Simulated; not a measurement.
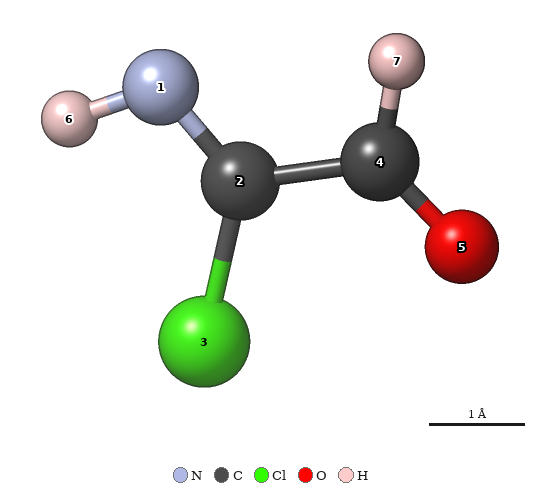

*The input geometry (ball-and-stick view, seen at a tilt; atoms are numbered from 1 in the order of the input).*

Bond lengths as drawn: C–C 1.54 Å, C–Cl 1.82 Å, C–H 1.12 Å, C–N 1.30 Å, C–O 1.24 Å and H–N 1.07 Å.

**Nudged elastic band of C$_{2}$H$_{2}$ClNO**

- system: C$_{2}$H$_{2}$ClNO, SMILES N=C(Cl)C=O
- method: RKS PBE0-D4/STO-3G

One setting was made poor on purpose. It belongs to a series of runs on one base structure; here: an input spoilt on purpose. Figures and captions count atoms from 1; the log counts them from 0 in places.

## The input
```yaml
crystal:
  periodic: [false, false, false]
  atoms:
    - { symbol: "N", position_ang: [-0.879346, 1.047376, 0.528551] }
    - { symbol: C, position_ang: [-0.042814, 0.070766, 0.360415] }
    - { symbol: Cl, position_ang: [0.809762, -0.839877, 1.684389] }
    - { symbol: C, position_ang: [0.309449, -0.416988, -1.058896] }
    - { symbol: O, position_ang: [1.09971, -1.345987, -1.30184] }
    - { symbol: H, position_ang: [-0.993729, 1.238744, 1.574064] }
    - { symbol: H, position_ang: [-0.24183, 0.177966, -1.832282] }
basis:
  gaussian: { orbitals: STO-3G }
hamiltonian:
  xc: pbe0
  dispersion: d4
neb:
  order_check: false
  images: 7
  f_tol: 0.05
  max_iterations: 8
  final_atoms:
    - { symbol: "N", position: [-0.70653427, 0.88124873, 1.14153953] }
    - { symbol: C, position: [0.05359328, -0.02634992, 0.59942545] }
    - { symbol: Cl, position: [1.02516221, -1.08535759, 1.6806221] }
    - { symbol: C, position: [0.24869937, -0.33771418, -0.90087728] }
    - { symbol: O, position: [0.99292092, -1.22996315, -1.3431426] }
    - { symbol: H, position: [-1.18343973, 1.38434704, 0.32057705] }
    - { symbol: H, position: [-0.36919979, 0.34578907, -1.54374325] }
  initial_path: idpp
```

Command:
```bash
dft run input.yaml --threads 1 --pin off --max-ram 2048MiB --backend cpu --events-out ev --progress --plain --runs-dir out
```

## The program's output
```
Error: 7 input errors — fix all and re-run
  1. invalid value for `neb.final_atoms`: atom 0 takes position alone, and under basis.gaussian position_ang alone
  2. invalid value for `neb.final_atoms`: atom 1 takes position alone, and under basis.gaussian position_ang alone
  3. invalid value for `neb.final_atoms`: atom 2 takes position alone, and under basis.gaussian position_ang alone
  4. invalid value for `neb.final_atoms`: atom 3 takes position alone, and under basis.gaussian position_ang alone
  5. invalid value for `neb.final_atoms`: atom 4 takes position alone, and under basis.gaussian position_ang alone
  6. invalid value for `neb.final_atoms`: atom 5 takes position alone, and under basis.gaussian position_ang alone
  7. invalid value for `neb.final_atoms`: atom 6 takes position alone, and under basis.gaussian position_ang alone
```

## What the run reported

```json
{"quantity": "outcome", "value": "refused by the program"}
{"quantity": "hardware", "value": "1 thread of Arm Neoverse V1, 24 GiB of memory available, shared host"}
```

The program refused the input: “7 input errors — fix all and re-run 1. invalid value for `neb.final_atoms`: atom 0 takes position alone, and under basis.gaussian position_ang alone 2. invalid value for `neb.final_atoms`: atom 1 takes position alone, and under basis.gaussian position_ang alone 3. invalid value for `neb.final_atoms`: atom 2 takes position alone, and under basis.gaussian position_ang alone 4 …” A deliberately poor setting: bad input.

Time and hardware: the PBE0-D4/STO-3G path search behind this (7 atoms in its input) lasted 0.03 s of wall time on one thread of Arm Neoverse V1. The machine was shared with other jobs. The program was a development build.
